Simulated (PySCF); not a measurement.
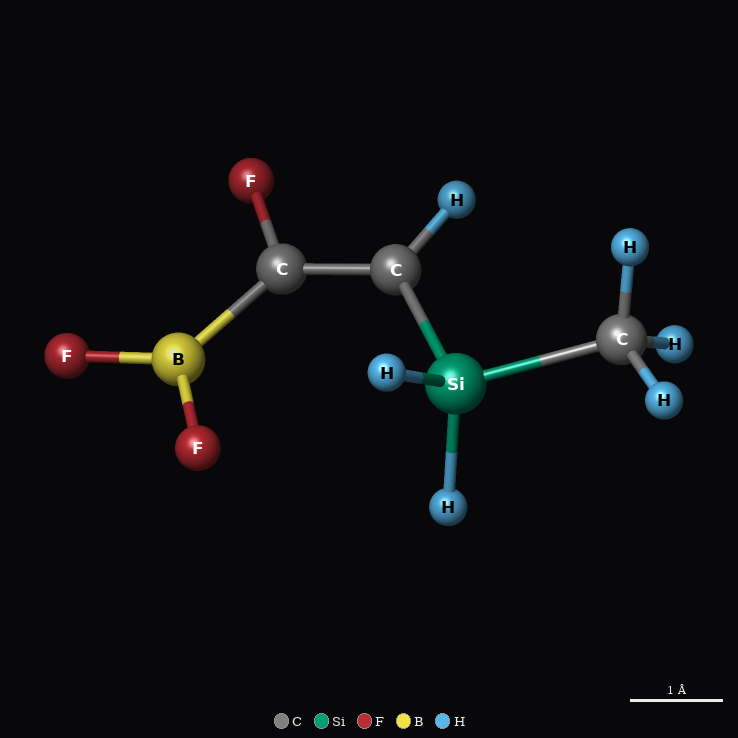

Computed geometry: GFN2-xTB optimisation. No frequency run is at hand to confirm it as a minimum.

> Count the atoms of each element.

C₃H₆BF₃Si, 14 atoms: 3 carbon, 6 hydrogen, 1 boron, 3 fluorine and 1 silicon.

> Describe its rings.

It has no ring.

> What is the point group of this geometry?

Cs.

> Count the bonded pairs by element.

4 C–H, 2 C–Si, 2 B–F, 2 Si–H, 1 C–C, 1 C–F, 1 C–B.

More results for the same structure follow; atom numbers are the same in all pictures, views and colours differ.

### Geometry

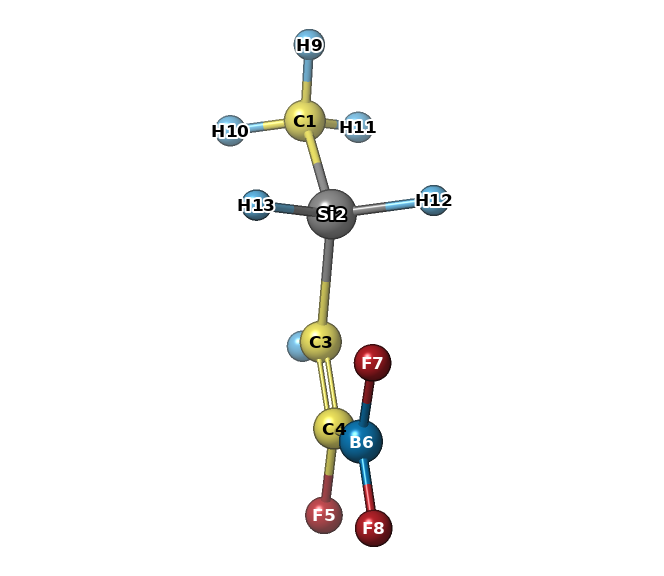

C4 lies behind B6. The molecule seen a little off the B6–C4 bond, B6 in front. Atoms fade into the background with distance from the viewer. No frequency run is at hand to confirm it as a minimum.

> What is the torsion angle F7–B6–C4–F5? The sign is positive where the front bond must turn clockwise to cover the back bond.

180°, antiperiplanar (anti).

### Dipole moment

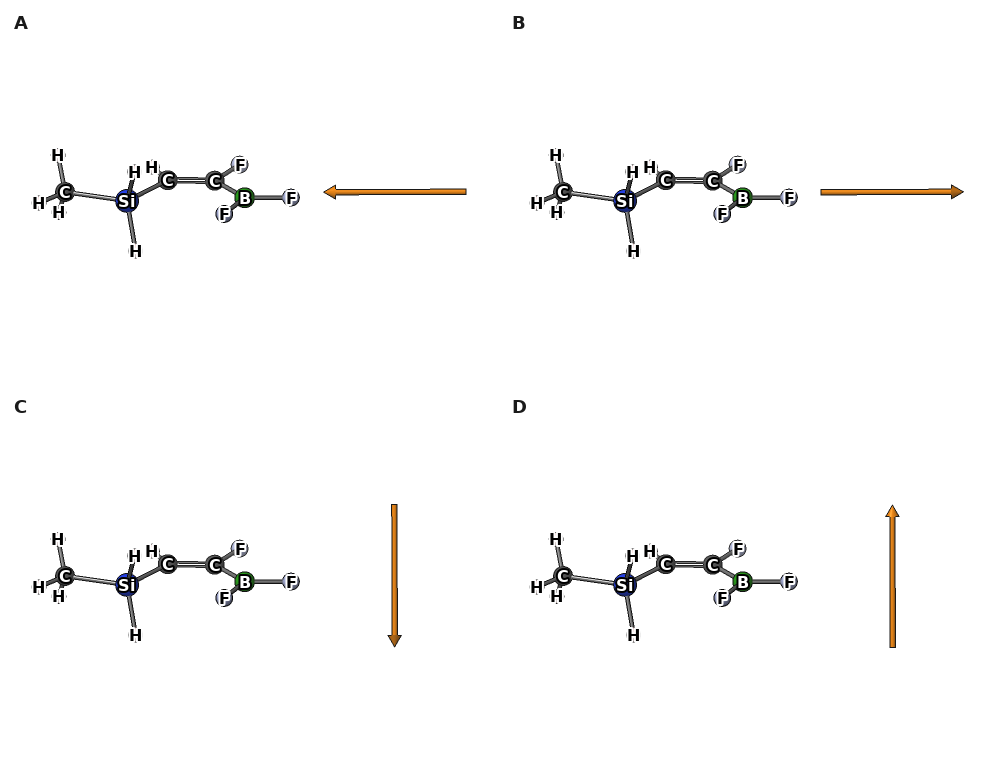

The same molecule four times, each with an arrow. No frequency run is at hand to confirm it as a minimum. Properties computed with B3LYP/pcJ-1, gas phase (PySCF 2.14.0).

> Which arrow points along the dipole moment, from the negative to the positive end?

A. The dipole moment is 2.33 D.

### Spin–spin coupling

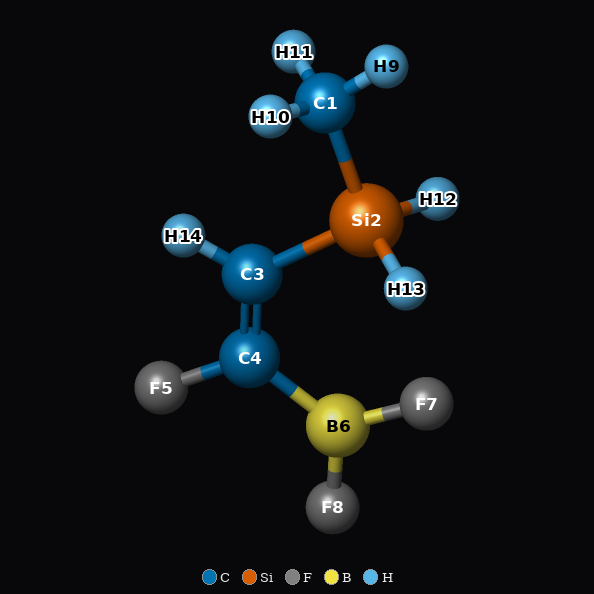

No frequency run is at hand to confirm it as a minimum. Properties computed with B3LYP/pcJ-1 indirect spin-spin coupling, non-relativistic, gas phase (PySCF 2.14.0). Isotopes: 11B, 13C, 19F, 1H, 29Si.

Give the spin–spin coupling constants of these pairs, with the number of bonds between them: Si2/H12, C4/B6, B6/F8, Si2/H14, Si2/H9, C3/F5, C3/B6, F7/F8, Si2/B6, C3/F8, C3/F7, F5/F8, B6/H14.

```
    pair  bonds apart  J (Hz)
Si2, H12            1  −230.0
  C4, B6            1   128.1
  B6, F8            1  −112.5
Si2, H14            2    −4.7
 Si2, H9            2     4.7
  C3, F5            2    −6.0
  C3, B6            2    13.5
  F7, F8            2  −204.2
 Si2, B6            3    −1.2
  C3, F8            3    18.4
  C3, F7            3    −1.5
  F5, F8            3   −12.4
 B6, H14            3     8.5
```

Density functionals are unreliable for couplings to fluorine, so those rows may be far off.

### Quadrupole coupling

No frequency run is at hand to confirm it as a minimum. Electric field gradients from the ground-state density, B3LYP/pcJ-1 (PySCF 2.14.0), non-relativistic apart from any core potentials.

Give the largest field-gradient component, the quadrupole coupling constant and the asymmetry for 11B at B6 (Q = 40.59 mb).

```
atom  V_zz (a.u.)  e²qQ/h (MHz)     η
  B6        0.315          3.00  0.71
```

The geometry is semi-empirical. Around B, Si such bond lengths and angles can be off by a tenth of an ångström or more and by several degrees, and values that hang on the shape move with them.

Run time: the B3LYP/pcJ-1 indirect spin-spin coupling run behind this (14 atoms in its input) took 3.3 min of wall time on one thread of Intel Xeon at 2.5 GHz, with a peak memory of 1.1 GiB. The host was shared, so the time is rough.
